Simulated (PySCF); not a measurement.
**H4Si: levels of theory**

The task, for H4Si: compare levels of theory; the runs are relaxation and vibrations and intensities.

Method: relaxation, HF, aug-cc-pvtz, and further levels as typed in the inputs, in PySCF 2.14.0.

1 further run of the same task is left out (for a faulty analytic Hessian).

## 1. The system as given

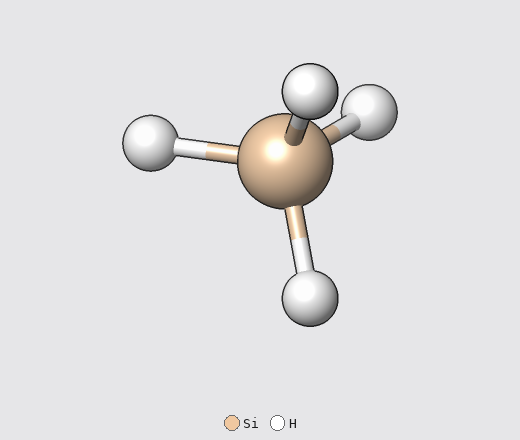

The starting structure, seen from a chosen angle (silicon light orange, hydrogen white).

Structure file:

```xyz
5

Si    0.0000    0.0000    0.0000
H     0.8550    0.8550    0.8550
H    -0.8550   -0.8550    0.8550
H    -0.8550    0.8550   -0.8550
H     0.8550   -0.8550   -0.8550
```

## 2. Relaxation: H4Si

Input file run.py:

```python
from pyscf import gto, scf
from pyscf.geomopt.geometric_solver import optimize
mol = gto.M(atom="mol.xyz", basis="aug-cc-pvtz", verbose=4)
mf = scf.RHF(mol).run(conv_tol=1e-9)
m = optimize(mf, maxsteps=60)
print("optimised structure (A):")
for k in range(m.natm): print(m.atom_symbol(k), *(f"{x:.8f}" for x in m.atom_coords(unit="A")[k]))
```

Run with:

```sh
python run.py
```

The program printed:

```text
[INPUT] num. atoms = 5
[INPUT] num. electrons = 18
[INPUT] charge = 0
[INPUT] spin (= nelec alpha-beta = 2S) = 0
[INPUT] symmetry False subgroup None
[INPUT] Mole.unit = angstrom
[INPUT] Symbol           X                Y                Z      unit          X                Y                Z       unit  Magmom
[INPUT]  1 Si     0.000000000000   0.000000000000   0.000000000000 AA    0.000000000000   0.000000000000   0.000000000000 Bohr   0.0
[INPUT]  2 H      0.855000000000   0.855000000000   0.855000000000 AA    1.615715836503   1.615715836503   1.615715836503 Bohr   0.0
[INPUT]  3 H     -0.855000000000  -0.855000000000   0.855000000000 AA   -1.615715836503  -1.615715836503   1.615715836503 Bohr   0.0
[INPUT]  4 H     -0.855000000000   0.855000000000  -0.855000000000 AA   -1.615715836503   1.615715836503  -1.615715836503 Bohr   0.0
[INPUT]  5 H      0.855000000000  -0.855000000000  -0.855000000000 AA    1.615715836503  -1.615715836503  -1.615715836503 Bohr   0.0

nuclear repulsion = 21.3236354065482
number of shells = 49
number of NR pGTOs = 175
number of NR cGTOs = 142
basis = aug-cc-pvtz
ecp = {}

******** <class 'pyscf.scf.hf.RHF'> ********
method = RHF
initial guess = minao
damping factor = 0
level_shift factor = 0
DIIS = <class 'pyscf.scf.diis.CDIIS'>
diis_start_cycle = 1
diis_space = 8
diis_damp = 0
SCF conv_tol = 1e-09
SCF conv_tol_grad = None
SCF max_cycles = 50
direct_scf = True
direct_scf_tol = 1e-13
Set gradient conv threshold to 3.16228e-05
Initial guess from minao.
init E= -290.851745970797
  HOMO = -0.402847343266661  LUMO = 0.0270761097794132  gap/eV = 11.69881
cycle= 1 E= -291.243185962033  delta_E= -0.391  |g|= 0.178  |ddm|= 1.83
  HOMO = -0.497685001987906  LUMO = 0.0304163301706879  gap/eV = 14.37037
cycle= 2 E= -291.259235849966  delta_E= -0.016  |g|= 0.0489  |ddm|= 0.771
  HOMO = -0.483102669882614  LUMO = 0.0317856276296098  gap/eV = 14.01082
cycle= 3 E= -291.260753546168  delta_E= -0.00152  |g|= 0.0138  |ddm|= 0.214
  HOMO = -0.485498891144001  LUMO = 0.0318133574257118  gap/eV = 14.07678
cycle= 4 E= -291.260845403587  delta_E= -9.19e-05  |g|= 0.00203  |ddm|= 0.0685
  HOMO = -0.486153150746396  LUMO = 0.0317908964346536  gap/eV = 14.09398
cycle= 5 E= -291.260848879606  delta_E= -3.48e-06  |g|= 0.000437  |ddm|= 0.0196
  HOMO = -0.486113122727812  LUMO = 0.0317912685660779  gap/eV = 14.09290
cycle= 6 E= -291.260849053605  delta_E= -1.74e-07  |g|= 4.29e-05  |ddm|= 0.00359
  HOMO = -0.486114414512549  LUMO = 0.0317907563786406  gap/eV = 14.09292
cycle= 7 E= -291.260849055074  delta_E= -1.47e-09  |g|= 3.11e-06  |ddm|= 0.000123
  HOMO = -0.486114467010577  LUMO = 0.0317906459479076  gap/eV = 14.09292
cycle= 8 E= -291.260849055082  delta_E= -7.96e-12  |g|= 2.51e-07  |ddm|= 4.52e-05
  HOMO = -0.486114532096002  LUMO = 0.0317906444742171  gap/eV = 14.09292
Extra cycle  E= -291.260849055081  delta_E= 7.96e-13  |g|= 6.41e-08  |ddm|= 4.09e-06
converged SCF energy = -291.260849055081
Create scanner for <class 'pyscf.grad.rhf.Gradients'>
Create scanner for <class 'pyscf.scf.hf.RHF'>

Geometry optimization cycle 1
Cartesian coordinates (Angstrom)
 Atom        New coordinates             dX        dY        dZ
  Si   0.000000   0.000000   0.000000    0.000000  0.000000  0.000000
   H   0.855000   0.855000   0.855000    0.000000  0.000000  0.000000
   H  -0.855000  -0.855000   0.855000    0.000000  0.000000  0.000000
   H  -0.855000   0.855000  -0.855000    0.000000  0.000000  0.000000
   H   0.855000  -0.855000  -0.855000    0.000000  0.000000  0.000000

WARN: Mole.unit (angstrom) is changed to Bohr

New geometry
   1 Si     0.000000000000   0.000000000000   0.000000000000 AA    0.000000000000   0.000000000000   0.000000000000 Bohr
   2 H      0.855000000000   0.855000000000   0.855000000000 AA    1.615715836503   1.615715836503   1.615715836503 Bohr
   3 H     -0.855000000000  -0.855000000000   0.855000000000 AA   -1.615715836503  -1.615715836503   1.615715836503 Bohr
   4 H     -0.855000000000   0.855000000000  -0.855000000000 AA   -1.615715836503   1.615715836503  -1.615715836503 Bohr
   5 H      0.855000000000  -0.855000000000  -0.855000000000 AA    1.615715836503  -1.615715836503  -1.615715836503 Bohr

******** <class 'pyscf.scf.hf.RHF_Scanner'> ********
method = RHF_Scanner
initial guess = minao
damping factor = 0
level_shift factor = 0
DIIS = <class 'pyscf.scf.diis.CDIIS'>
diis_start_cycle = 1
diis_space = 8
diis_damp = 0
SCF conv_tol = 1e-09
SCF conv_tol_grad = None
SCF max_cycles = 50
direct_scf = True
direct_scf_tol = 1e-13
Set gradient conv threshold to 3.16228e-05
init E= -291.260849055081
  HOMO = -0.48611454098765  LUMO = 0.0317906434472324  gap/eV = 14.09292
cycle= 1 E= -291.260849055082  delta_E= -9.09e-13  |g|= 1.71e-08  |ddm|= 1.02e-06
  HOMO = -0.486114543583865  LUMO = 0.0317906431501136  gap/eV = 14.09292
Extra cycle  E= -291.260849055083  delta_E= -1.19e-12  |g|= 4.72e-09  |ddm|= 2.67e-07
converged SCF energy = -291.260849055083

******** <class 'pyscf.grad.rhf.Gradients_Scanner'> for <class 'pyscf.scf.hf.RHF_Scanner'> ********
unit = Eh/Bohr
--------------- RHF_Scanner gradients ---------------
         x                y                z
0 Si    -0.0000000000    -0.0000000000    -0.0000000000
1 H     0.0006243051     0.0006243051     0.0006243051
2 H    -0.0006243051    -0.0006243051     0.0006243051
3 H    -0.0006243051     0.0006243051    -0.0006243051
4 H     0.0006243051    -0.0006243051    -0.0006243051
----------------------------------------------
cycle 1: E = -291.260849055  dE = -291.261  norm(grad) = 0.00216266

Geometry optimization cycle 2
Cartesian coordinates (Angstrom)
 Atom        New coordinates             dX        dY        dZ
  Si  -0.000000   0.000000   0.000000   -0.000000  0.000000  0.000000
   H   0.853137   0.853137   0.853137   -0.001863 -0.001863 -0.001863
   H  -0.853137  -0.853137   0.853137    0.001863  0.001863 -0.001863
   H  -0.853137   0.853137  -0.853137    0.001863 -0.001863  0.001863
   H   0.853137  -0.853137  -0.853137   -0.001863  0.001863  0.001863
New geometry
   1 Si    -0.000000000000   0.000000000000   0.000000000000 AA   -0.000000000000   0.000000000001   0.000000000000 Bohr
   2 H      0.853136721026   0.853136721026   0.853136721026 AA    1.612194749548   1.612194749548   1.612194749548 Bohr
   3 H     -0.853136721025  -0.853136721025   0.853136721026 AA   -1.612194749548  -1.612194749547   1.612194749549 Bohr
   4 H     -0.853136721026   0.853136721026  -0.853136721025 AA   -1.612194749548   1.612194749548  -1.612194749547 Bohr
   5 H      0.853136721025  -0.853136721025  -0.853136721025 AA    1.612194749547  -1.612194749547  -1.612194749547 Bohr

******** <class 'pyscf.scf.hf.RHF_Scanner'> ********
method = RHF_Scanner
initial guess = minao
damping factor = 0
level_shift factor = 0
DIIS = <class 'pyscf.scf.diis.CDIIS'>
diis_start_cycle = 1
diis_space = 8
diis_damp = 0
SCF conv_tol = 1e-09
SCF conv_tol_grad = None
SCF max_cycles = 50
direct_scf = True
direct_scf_tol = 1e-13
Set gradient conv threshold to 3.16228e-05
init E= -291.266974805086
  HOMO = -0.484105836091146  LUMO = 0.0329353708602262  gap/eV = 14.06941
cycle= 1 E= -291.260858361426  delta_E= 0.00612  |g|= 0.00194  |ddm|= 0.0698
  HOMO = -0.486863751517942  LUMO = 0.0318003753857727  gap/eV = 14.11357
cycle= 2 E= -291.26086010823  delta_E= -1.75e-06  |g|= 0.000379  |ddm|= 0.0128
  HOMO = -0.486568174566278  LUMO = 0.0318165735511879  gap/eV = 14.10597
cycle= 3 E= -291.260860155995  delta_E= -4.78e-08  |g|= 9.38e-05  |ddm|= 0.000899
  HOMO = -0.486562621259934  LUMO = 0.0318181413294241  gap/eV = 14.10586
cycle= 4 E= -291.260860159521  delta_E= -3.53e-09  |g|= 2.02e-05  |ddm|= 0.000201
  HOMO = -0.48656142831817  LUMO = 0.031818671322533  gap/eV = 14.10584
cycle= 5 E= -291.260860159789  delta_E= -2.68e-10  |g|= 2.42e-06  |ddm|= 0.000152
  HOMO = -0.486561704094558  LUMO = 0.0318186888022609  gap/eV = 14.10585
Extra cycle  E= -291.260860159788  delta_E= 1.36e-12  |g|= 7.47e-07  |ddm|= 3.54e-05
converged SCF energy = -291.260860159788

******** <class 'pyscf.grad.rhf.Gradients_Scanner'> for <class 'pyscf.scf.hf.RHF_Scanner'> ********
unit = Eh/Bohr
--------------- RHF_Scanner gradients ---------------
         x                y                z
0 Si     0.0000000000     0.0000000000     0.0000000000
1 H    -0.0001003347    -0.0001003347    -0.0001003347
2 H     0.0001003347     0.0001003347    -0.0001003347
3 H     0.0001003347    -0.0001003347     0.0001003347
4 H    -0.0001003347     0.0001003347     0.0001003347
----------------------------------------------
cycle 2: E = -291.26086016  dE = -1.11047e-05  norm(grad) = 0.00034757

Geometry optimization cycle 3
Cartesian coordinates (Angstrom)
 Atom        New coordinates             dX        dY        dZ
  Si   0.000000   0.000000   0.000000    0.000000 -0.000000 -0.000000
   H   0.853395   0.853395   0.853395    0.000258  0.000258  0.000258
   H  -0.853395  -0.853395   0.853395   -0.000258 -0.000258  0.000258
   H  -0.853395   0.853395  -0.853395   -0.000258  0.000258 -0.000258
   H   0.853395  -0.853395  -0.853395    0.000258 -0.000258 -0.000258
New geometry
   1 Si     0.000000000000   0.000000000000   0.000000000000 AA    0.000000000001   0.000000000000   0.000000000000 Bohr
   2 H      0.853394713333   0.853394713333   0.853394713333 AA    1.612682284351   1.612682284352   1.612682284350 Bohr
   3 H     -0.853394713332  -0.853394713333   0.853394713333 AA   -1.612682284350  -1.612682284350   1.612682284351 Bohr
   4 H     -0.853394713333   0.853394713333  -0.853394713333 AA   -1.612682284351   1.612682284351  -1.612682284351 Bohr
   5 H      0.853394713333  -0.853394713333  -0.853394713333 AA    1.612682284352  -1.612682284350  -1.612682284351 Bohr

******** <class 'pyscf.scf.hf.RHF_Scanner'> ********
method = RHF_Scanner
initial guess = minao
damping factor = 0
level_shift factor = 0
DIIS = <class 'pyscf.scf.diis.CDIIS'>
diis_start_cycle = 1
diis_space = 8
diis_damp = 0
SCF conv_tol = 1e-09
SCF conv_tol_grad = None
SCF max_cycles = 50
direct_scf = True
direct_scf_tol = 1e-13
Set gradient conv threshold to 3.16228e-05
init E= -291.260006149326
  HOMO = -0.486843031458917  LUMO = 0.0316588313808044  gap/eV = 14.10915
cycle= 1 E= -291.260860416362  delta_E= -0.000854  |g|= 0.000271  |ddm|= 0.00979
  HOMO = -0.486457707756008  LUMO = 0.0318174392581643  gap/eV = 14.10299
cycle= 2 E= -291.260860450373  delta_E= -3.4e-08  |g|= 5.29e-05  |ddm|= 0.00178
  HOMO = -0.486498930409292  LUMO = 0.0318151839654277  gap/eV = 14.10405
cycle= 3 E= -291.260860451302  delta_E= -9.29e-10  |g|= 1.31e-05  |ddm|= 0.000126
  HOMO = -0.486499104222219  LUMO = 0.0318149942831596  gap/eV = 14.10405
Extra cycle  E= -291.260860451366  delta_E= -6.47e-11  |g|= 3.27e-06  |ddm|= 2.83e-05
converged SCF energy = -291.260860451366

******** <class 'pyscf.grad.rhf.Gradients_Scanner'> for <class 'pyscf.scf.hf.RHF_Scanner'> ********
unit = Eh/Bohr
--------------- RHF_Scanner gradients ---------------
         x                y                z
0 Si    -0.0000000000    -0.0000000000    -0.0000000000
1 H     0.0000009474     0.0000009474     0.0000009474
2 H    -0.0000009474    -0.0000009474     0.0000009474
3 H    -0.0000009474     0.0000009474    -0.0000009474
4 H     0.0000009474    -0.0000009474    -0.0000009474
----------------------------------------------
cycle 3: E = -291.260860451  dE = -2.91578e-07  norm(grad) = 3.28204e-06
optimised structure (A):
Si 0.00000000 0.00000000 0.00000000
H 0.85339471 0.85339471 0.85339471
H -0.85339471 -0.85339471 0.85339471
H -0.85339471 0.85339471 -0.85339471
H 0.85339471 -0.85339471 -0.85339471
```

Wall time 19 s (2 threads of Intel Xeon 6975P-C (Granite Rapids), shared host).

## 3. Vibrations and intensities: vibrations and intensities, HF, aug-cc-pvtz

It takes the final geometry of step 2.

Input file run.py:

```python
from pyscf import gto, scf
from pyscf.hessian import thermo
mol = gto.M(atom="mol.xyz", basis="aug-cc-pvtz", verbose=4)
mf = scf.RHF(mol).run(conv_tol=1e-9)
h = mf.Hessian().kernel()
f = thermo.harmonic_analysis(mol, h)
x = mol.atom_coords(); mol.verbose = 0
def dipole(d):
    m = mol.set_geom_(x + d, unit="Bohr", inplace=False)
    return scf.RHF(m).run(mf.make_rdm1(), conv_tol=1e-10).dip_moment(unit='AU', verbose=0)
print("harmonic vibrations: frequency (1/cm), infrared intensity (km/mol)")
for w, q in zip(f["freq_wavenumber"], f["norm_mode"]):
    d = (dipole(0.05 * q) - dipole(-0.05 * q)) / 0.1
    print(f"  {w.real - w.imag:9.2f} {974.88 * d @ d:9.2f}")
```

Run with:

```sh
python run.py
```

The program printed:

```text
[INPUT] num. atoms = 5
[INPUT] num. electrons = 18
[INPUT] charge = 0
[INPUT] spin (= nelec alpha-beta = 2S) = 0
[INPUT] symmetry False subgroup None
[INPUT] Mole.unit = angstrom
[INPUT] Symbol           X                Y                Z      unit          X                Y                Z       unit  Magmom
[INPUT]  1 Si     0.000000000000   0.000000000000   0.000000000000 AA    0.000000000000   0.000000000000   0.000000000000 Bohr   0.0
[INPUT]  2 H      0.853394710000   0.853394710000   0.853394710000 AA    1.612682278053   1.612682278053   1.612682278053 Bohr   0.0
[INPUT]  3 H     -0.853394710000  -0.853394710000   0.853394710000 AA   -1.612682278053  -1.612682278053   1.612682278053 Bohr   0.0
[INPUT]  4 H     -0.853394710000   0.853394710000  -0.853394710000 AA   -1.612682278053   1.612682278053  -1.612682278053 Bohr   0.0
[INPUT]  5 H      0.853394710000  -0.853394710000  -0.853394710000 AA    1.612682278053  -1.612682278053  -1.612682278053 Bohr   0.0

nuclear repulsion = 21.3637465277921
number of shells = 49
number of NR pGTOs = 175
number of NR cGTOs = 142
basis = aug-cc-pvtz
ecp = {}

******** <class 'pyscf.scf.hf.RHF'> ********
method = RHF
initial guess = minao
damping factor = 0
level_shift factor = 0
DIIS = <class 'pyscf.scf.diis.CDIIS'>
diis_start_cycle = 1
diis_space = 8
diis_damp = 0
SCF conv_tol = 1e-09
SCF conv_tol_grad = None
SCF max_cycles = 50
direct_scf = True
direct_scf_tol = 1e-13
Set gradient conv threshold to 3.16228e-05
[... 1 set-up line as earlier in the session ...]
init E= -290.856647243078
  HOMO = -0.403548535596419  LUMO = 0.0271329153355264  gap/eV = 11.71944
cycle= 1 E= -291.243219684288  delta_E= -0.387  |g|= 0.178  |ddm|= 1.85
  HOMO = -0.498043995109794  LUMO = 0.0304542107336943  gap/eV = 14.38117
cycle= 2 E= -291.25924754606  delta_E= -0.016  |g|= 0.0489  |ddm|= 0.794
  HOMO = -0.483485108959652  LUMO = 0.0318106776918903  gap/eV = 14.02191
cycle= 3 E= -291.260765471573  delta_E= -0.00152  |g|= 0.0138  |ddm|= 0.222
  HOMO = -0.485886223283589  LUMO = 0.0318372934119111  gap/eV = 14.08797
cycle= 4 E= -291.260856780777  delta_E= -9.13e-05  |g|= 0.00203  |ddm|= 0.0704
  HOMO = -0.486538959273093  LUMO = 0.0318151176184003  gap/eV = 14.10513
cycle= 5 E= -291.260860276513  delta_E= -3.5e-06  |g|= 0.000436  |ddm|= 0.0201
  HOMO = -0.486498381290857  LUMO = 0.0318155109259752  gap/eV = 14.10404
cycle= 6 E= -291.260860449911  delta_E= -1.73e-07  |g|= 4.28e-05  |ddm|= 0.00366
  HOMO = -0.486499696779969  LUMO = 0.0318150000607194  gap/eV = 14.10406
cycle= 7 E= -291.260860451369  delta_E= -1.46e-09  |g|= 3.1e-06  |ddm|= 0.000126
  HOMO = -0.486499753635858  LUMO = 0.031814890468711  gap/eV = 14.10406
cycle= 8 E= -291.260860451376  delta_E= -6.54e-12  |g|= 2.5e-07  |ddm|= 4.53e-05
  HOMO = -0.486499818415469  LUMO = 0.0318148890149335  gap/eV = 14.10406
Extra cycle  E= -291.260860451375  delta_E= 6.25e-13  |g|= 6.39e-08  |ddm|= 4.14e-06
converged SCF energy = -291.260860451375
harmonic vibrations: frequency (1/cm), infrared intensity (km/mol)
    1005.61    179.92
    1005.61    179.93
    1005.61    179.92
    1041.86      0.00
    1041.86      0.00
    2318.32    162.09
    2318.32    162.09
    2318.32    162.09
    2328.38      0.00
```

Run time: 85 s. Hardware: 2 threads of Intel Xeon 6975P-C (Granite Rapids), shared host.

Harmonic frequencies from the force constants, with isotope-averaged masses (PySCF's default) and rigid motions projected out (i: imaginary):

| mode | cm⁻¹ | IR (km/mol) |
| --- | --- | --- |
| 1 | 1006 | 179.9 |
| 2 | 1006 | 179.9 |
| 3 | 1006 | 179.9 |
| 4 | 1042 | 0.0 |
| 5 | 1042 | 0.0 |
| 6 | 2318 | 162.1 |
| 7 | 2318 | 162.1 |
| 8 | 2318 | 162.1 |
| 9 | 2328 | 0.0 |

(Part 1 of 2 ends here.)
